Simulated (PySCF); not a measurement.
**C₃H₅Cl₃OSi: density, localisation and related maps**

Input

```
{"job": {"kind": "uv", "xc": "PBE0", "basis": "def2-SVPD", "nstates": 8, "ntriplets": 3}, "charge": 0, "multiplicity": 1}
Cl    -3.421378    -0.137115    -1.573966
C     -1.974255     0.035745    -0.673920
C     -1.544009    -0.918482     0.139436
O     -0.423722    -0.849797     0.883203
Si     0.806934     0.186420     1.098788
Cl     0.165956     2.025308     1.612610
C      1.869502     0.398480    -0.480959
Cl     2.503593    -1.192382    -0.998665
H     -1.459672     0.972662    -0.816285
H     -2.078260    -1.849956     0.274600
H      1.503555    -0.501273     2.165627
H      2.735495     1.036278    -0.318942
H      1.311871     0.794597    -1.329254
```

Launched as:

```sh
OMP_NUM_THREADS=1 python probes_run.py task.json out
```

Geometry: GFN2-xTB.

Method: PBE0/def2-SVPD, SCF density, gas phase (PySCF 2.14.0).

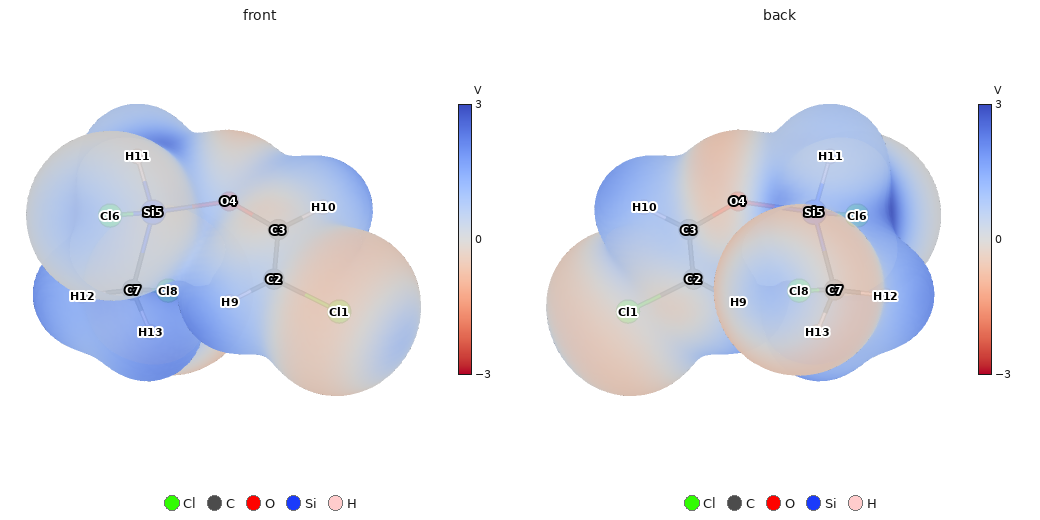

Figure 1. The electrostatic potential painted on the density surface at 0.004 e/bohr³, seen from the front and from behind; the colour scale runs from red (negative) to blue (positive).

Describe the electrostatic potential map.

Answer. The most negative region (about −0.6 V, or −14 kcal/mol for a unit charge) lies over Cl1, O4 and Cl8, the most positive (about +2.5 V, or +58 kcal/mol for a unit charge) over Si5. Cl1 shows a σ-hole: about +0.9 V, or +21 kcal/mol for a unit charge at the tip opposite its bond, against about −0.4 V, or −9 kcal/mol for a unit charge on its flanks. Cl6 shows a σ-hole: about +0.7 V, or +16 kcal/mol for a unit charge at the tip opposite its bond, against about +0.2 V on its flanks. Cl8 shows a σ-hole: about +0.8 V, or +18 kcal/mol for a unit charge at the tip opposite its bond, against about −0.4 V, or −9 kcal/mol for a unit charge on its flanks.

What dipole moment does the calculation give?

Answer. Its dipole moment is 1.52 D.

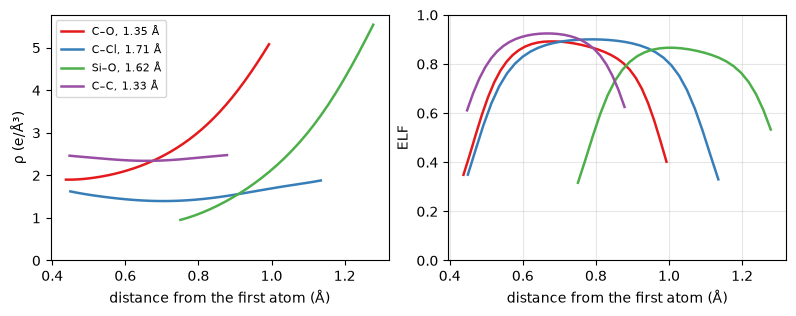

Figure 2. Total electron density and ELF along straight lines between neighbouring atoms. The curves leave out the atomic cores.

What can be read from the curves?

Answer. C–O (1.35 Å): ρ at the midpoint is about 2.3 e/Å³, with its minimum of 1.9 e/Å³ about 0.5 Å from C; the ELF peaks at about 0.90 between the atoms: a polar covalent bond.
C–Cl (1.71 Å): the density is about 1.5 e/Å³ at the midpoint; the ELF peaks at about 0.90 between the atoms (a shared electron pair).
Si–O (1.62 Å): ρ is about 1.1 e/Å³ halfway; the ELF peaks at about 0.85 between the atoms: a short, strongly polar bond.
C–C (1.33 Å): the density is about 2.3 e/Å³ at the midpoint; the ELF peaks at about 0.90 between the atoms: a multiple bond.

The TDDFT PBE0/def2-SVPD run behind this (13 atoms in its input) needed 87 s of wall time on one thread of Arm Neoverse V2, with a peak memory of 0.9 GiB. The host was shared with other jobs, which can slow a run.
